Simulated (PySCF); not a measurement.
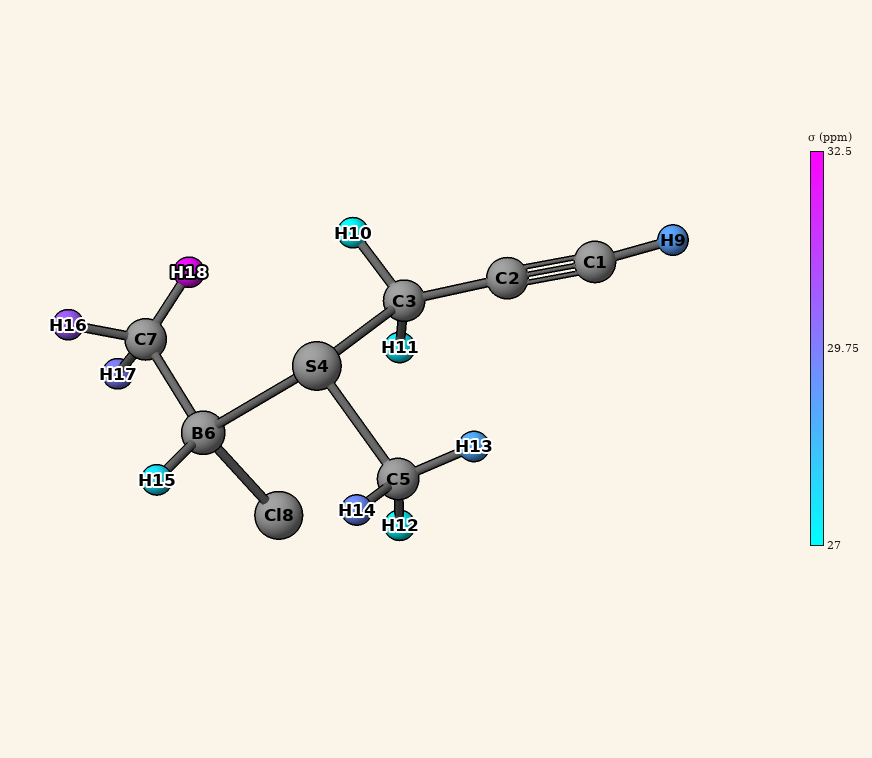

Atoms are coloured by their isotropic NMR shieldings (H only, the others grey). Geometry: a frame of a GFN2-xTB molecular-dynamics simulation, not a minimum. Method: GIAO PBE0/pcSseg-1 NMR shielding, non-relativistic, gas phase (PySCF 2.14.0).

List the isotropic NMR shieldings of the H atoms.

```csv
atom,σ (ppm)
H9,28.99
H10,27.10
H11,27.42
H12,27.11
H13,28.74
H14,29.42
H15,27.57
H16,30.48
H17,29.75
H18,32.16
```

Cost: the PBE0/pcSseg-1 NMR shielding run behind this (18 atoms in its input) took 78 s on one thread (processor not recorded).
